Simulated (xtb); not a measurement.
**TiCl₄ (charge −1): property calculation**

System: TiCl₄, charge −1, multiplicity 2, SMILES [Cl][Ti-]([Cl])([Cl])[Cl].
Method: GFN2-xTB (xtb 6.7.1 later snapshot).

The geometry comes from this level: GFN2-xTB.

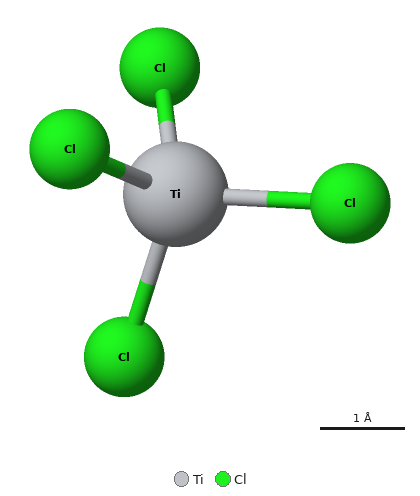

Figure 1. The structure as given in the input (ball-and-stick view, seen at a tilt). Sticks mark near contacts. Bond lengths as drawn: Cl–Ti 2.20 Å.

**Summary**

| quantity | value |
| --- | --- |
| outcome | converged |
| electrons treated | 33 |
| total energy | −20.321521 hartree |
| dispersion energy | −0.006057 hartree |
| basis functions | 50 |
| hardware | 1 thread of Arm Neoverse V2, 24 GiB of memory available, shared host |
| peak memory | 0.075 GiB |

**Remarks**

Settings chosen away from the usual ones: method = gfn2-xtb; task = fod; x = {"etemp": 2000}.

**Input (start.xyz)**
```
5
Cl4Ti
Ti     0.000470    -0.001740    -0.000250
Cl     0.010000    -0.015210     2.202360
Cl     2.072750     0.010340    -0.743180
Cl    -1.046260     1.801470    -0.717280
Cl    -1.036960    -1.794860    -0.741650
```

**File detailed.inp**
```
$scc
   temp=2000
$end
```

Launched with:
```bash
xtb --etemp 2000 --input detailed.inp --fod -c -1 --uhf 1 --gfn2 -- start.xyz | tee start.out
```

**The program's output**
```
* xtb version 6.7.1
   ID    Z sym.   atoms
    1   22 Ti     1
    2   17 Cl     2-5

           -------------------------------------------------
          |                Calculation Setup                |
           -------------------------------------------------

          program call               : xtb --etemp 2000 --input detailed.inp --fod -c -1 --uhf 1 --gfn2 -- start.xyz
          coordinate file            : start.xyz
          omp threads                :                     1

           -------------------------------------------------
          |                 G F N 2 - x T B                 |
           -------------------------------------------------

      * Hamiltonian:
        H0-scaling (s, p, d)           1.850000    2.230000    2.230000
        zeta-weighting                 0.500000
      * Dispersion:
        s8                             2.700000
        a1                             0.520000
        a2                             5.000000
        s9                             5.000000
      * Repulsion:
        kExp                           1.500000    1.000000
        rExp                           1.000000
      * Coulomb:
        alpha                          2.000000
        third order                    shell-resolved
        anisotropic                    true
        a3                             3.000000
        a5                             4.000000
        cn-shift                       1.200000
        cn-exp                         4.000000
        max-rad                        5.000000

          ...................................................
          :                      SETUP                      :
          :.................................................:
          :  # basis functions                  50          :
          :  # atomic orbitals                  45          :
          :  # shells                           15          :
          :  # electrons                        33          :
          :  max. iterations                   250          :
          :  Hamiltonian                  GFN2-xTB          :
          :  restarted?                      false          :
          :  GBSA solvation                  false          :
          :  PC potential                    false          :
          :  electronic temp.         2000.0000000     K    :
          :  accuracy                    1.0000000          :
          :  -> integral cutoff          0.2500000E+02      :
          :  -> integral neglect         0.1000000E-07      :
          :  -> SCF convergence          0.1000000E-05 Eh   :
          :  -> wf. convergence          0.1000000E-03 e    :
          :  Broyden damping             0.4000000          :
          :  net charge                         -1          :
          :  unpaired electrons                  1          :
          ...................................................

 iter      E             dE          RMSdq      gap      omega  full diag
   1    -20.3374028 -0.203374E+02  0.390E+00    0.00       0.0  T
   2    -20.3434141 -0.601131E-02  0.269E+00    0.00       1.0  T
   3    -20.3442935 -0.879413E-03  0.106E+00    0.00       1.0  T
   4    -20.3445950 -0.301441E-03  0.432E-01    0.00       1.0  T
   5    -20.3446696 -0.745849E-04  0.168E-01    0.00       1.0  T
   6    -20.3446870 -0.174146E-04  0.505E-02    0.00       1.0  T
   7    -20.3447017 -0.147390E-04  0.155E-02    0.00       2.9  T
   8    -20.3447021 -0.370051E-06  0.243E-03    0.00      18.4  T
   9    -20.3447021 -0.883884E-08  0.433E-04    0.00     103.2  T
  10    -20.3447021 -0.187629E-09  0.106E-04    0.00     422.9  T

   *** convergence criteria satisfied after 10 iterations ***

         #    Occupation            Energy/Eh            Energy/eV
      -------------------------------------------------------------
         1        2.0000           -0.9480955             -25.7990
       ...           ...                  ...                  ...
        11        2.0000           -0.2998992              -8.1607
        12        2.0000           -0.2998018              -8.1580
        13        2.0000           -0.2996638              -8.1543
        14        2.0000           -0.2960645              -8.0563
        15        2.0000           -0.2959729              -8.0538
        16        2.0000           -0.2959164              -8.0523
        17        0.4716           -0.1672791              -4.5519 (HOMO)
        18        0.4714           -0.1672758              -4.5518 (LUMO)
        19        0.0193           -0.1431237              -3.8946
        20        0.0190           -0.1430182              -3.8917
        21        0.0188           -0.1429580              -3.8901
        22                          0.1480425               4.0284
       ...                                ...                  ...
        45                          0.9086927              24.7268
      -------------------------------------------------------------
                  HL-Gap            0.0000033 Eh            0.0001 eV
             Fermi-level           -0.1982355 Eh           -5.3943 eV

 SCC (total)                   0 d,  0 h,  0 min,  0.006 sec
 SCC setup                      ...        0 min,  0.000 sec (  0.772%)
 Dispersion                     ...        0 min,  0.000 sec (  0.225%)
 classical contributions        ...        0 min,  0.000 sec (  0.050%)
 integral evaluation            ...        0 min,  0.001 sec ( 16.950%)
 iterations                     ...        0 min,  0.003 sec ( 54.744%)
 molecular gradient             ...        0 min,  0.002 sec ( 25.078%)
 printout                       ...        0 min,  0.000 sec (  2.030%)

         :::::::::::::::::::::::::::::::::::::::::::::::::::::
         ::                     SUMMARY                     ::
         :::::::::::::::::::::::::::::::::::::::::::::::::::::
         :: total energy             -20.321521322681 Eh    ::
         :: gradient norm              0.001407297609 Eh/a0 ::
         :: HOMO-LUMO gap              0.000090963311 eV    ::
         ::.................................................::
         :: SCC energy               -20.344696738482 Eh    ::
         :: -> isotropic ES            0.130245054275 Eh    ::
         :: -> anisotropic ES         -0.008888761705 Eh    ::
         :: -> anisotropic XC         -0.008419988844 Eh    ::
         :: -> dispersion             -0.006057466186 Eh    ::
         :: repulsion energy           0.023175415801 Eh    ::
         :: add. restraining           0.000000000000 Eh    ::
         :: total charge              -1.000000000000 e     ::
         :::::::::::::::::::::::::::::::::::::::::::::::::::::

           -------------------------------------------------
          |                Property Printout                |
           -------------------------------------------------

    * Orbital Energies and Occupations

         #    Occupation            Energy/Eh            Energy/eV
      -------------------------------------------------------------
         1        2.0000           -0.9480955             -25.7990
       ...           ...                  ...                  ...
         5        2.0000           -0.4008325             -10.9072
         6        2.0000           -0.3167262              -8.6186
         7        2.0000           -0.3166373              -8.6161
         8        2.0000           -0.3165719              -8.6144
         9        2.0000           -0.3014513              -8.2029
        10        2.0000           -0.3014477              -8.2028
        11        2.0000           -0.2998992              -8.1607
        12        2.0000           -0.2998018              -8.1580
        13        2.0000           -0.2996638              -8.1543
        14        2.0000           -0.2960645              -8.0563
        15        2.0000           -0.2959729              -8.0538
        16        2.0000           -0.2959164              -8.0523
        17        0.4716           -0.1672791              -4.5519 (HOMO)
        18        0.4714           -0.1672758              -4.5518 (LUMO)
        19        0.0193           -0.1431237              -3.8946
        20        0.0190           -0.1430182              -3.8917
        21        0.0188           -0.1429580              -3.8901
        22                          0.1480425               4.0284
        23                          0.1794732               4.8837
        24                          0.1794741               4.8837
        25                          0.1794943               4.8843
        26                          0.1797185               4.8904
        27                          0.1797199               4.8904
        28                          0.1798488               4.8939
       ...                                ...                  ...
        45                          0.9086927              24.7268
      -------------------------------------------------------------
                  HL-Gap            0.0000033 Eh            0.0001 eV
             Fermi-level           -0.1982355 Eh           -5.3943 eV

     #   Z          covCN         q      C6AA      α(0)
     1  22          3.034     0.707   106.725    25.227
     2  17          0.759    -0.427   112.922    16.255
     3  17          0.759    -0.427   112.910    16.254
     4  17          0.759    -0.428   112.944    16.257
     5  17          0.759    -0.426   112.898    16.253

 Mol. C6AA /au·bohr⁶  :       2695.060802
 Mol. C8AA /au·bohr⁸  :     143028.472828
 Mol. α(0) /au        :         90.245690

NFOD :     1.0003

 Loewdin FODpop      n(s)   n(p)   n(d)
     1      0.9419   0.000  0.001  0.941
     2      0.0146   0.000  0.012  0.003
     3      0.0146   0.000  0.012  0.003
     4      0.0145   0.000  0.012  0.003
     5      0.0146   0.000  0.012  0.003

Wiberg/Mayer (AO) data.
largest (>0.10) Wiberg bond orders for each atom

 ---------------------------------------------------------------------------
     #   Z sym  total        # sym  WBO       # sym  WBO       # sym  WBO
 ---------------------------------------------------------------------------
     1  22      3.606 --     5      0.903     3      0.902     2      0.901
                             4      0.900
     2  17      1.008 --     1      0.901
     3  17      1.009 --     1      0.902
     4  17      1.007 --     1      0.900
     5  17      1.009 --     1      0.903
 ---------------------------------------------------------------------------

Topologies differ in total number of bonds
Writing topology from bond orders to xtbtopo.mol

molecular dipole:
                 x           y           z       tot (Debye)
 q only:        0.002      -0.008      -0.001
   full:        0.002      -0.009      -0.001       0.024
molecular quadrupole (traceless):
                xx          xy          yy          xz          yz          zz
 q only:        0.006       0.019      -0.003      -0.005       0.014      -0.003
  q+dip:        0.007       0.023      -0.004      -0.006       0.017      -0.004
   full:        0.008       0.025      -0.004      -0.007       0.019      -0.004

 cube_pthr     :   0.050
 cube_step     :   0.400
 cube_boundoffset     :   3.000
 non-zero P (%):   1.020   nmat:      13
 Grid Boundaries (x y z) :
   6.9169298248070179        6.4042849217199844        7.1618572278190733
  -4.9771448551453821       -6.3917938320362442       -4.4044066612954191
 Total # of points       27840
 writing fod.cub
 N    (numint) :  1.048
cpu  time for cube

           -------------------------------------------------
          | TOTAL ENERGY              -20.321521322681 Eh   |
          | GRADIENT NORM               0.001407297609 Eh/α |
          | HOMO-LUMO GAP               0.000090963311 eV   |
           -------------------------------------------------

------------------------------------------------------------------------
------------------------------------------------------------------------
 total:
 *  cpu-time:     0 d,  0 h,  0 min,  0.039 sec
 * ratio c/w:     1.000 speedup
 SCF:
 *  cpu-time:     0 d,  0 h,  0 min,  0.006 sec
 * ratio c/w:     1.000 speedup
```

**Standard error**
```
normal termination of xtb
```

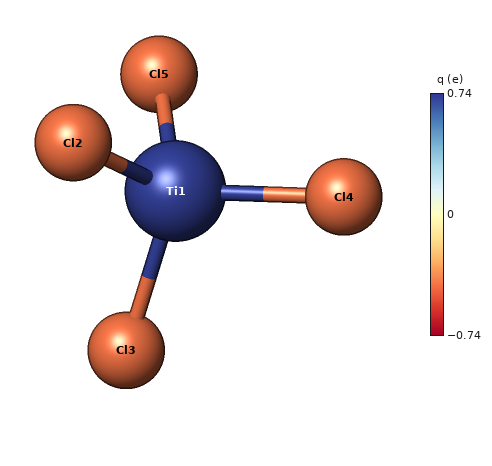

Figure 2. Mulliken charges, as the colour of each atom (ball-and-stick view, seen at a tilt; atoms are numbered from 1 in the order of the input). By element: Ti +0.71 and Cl −0.43 e.
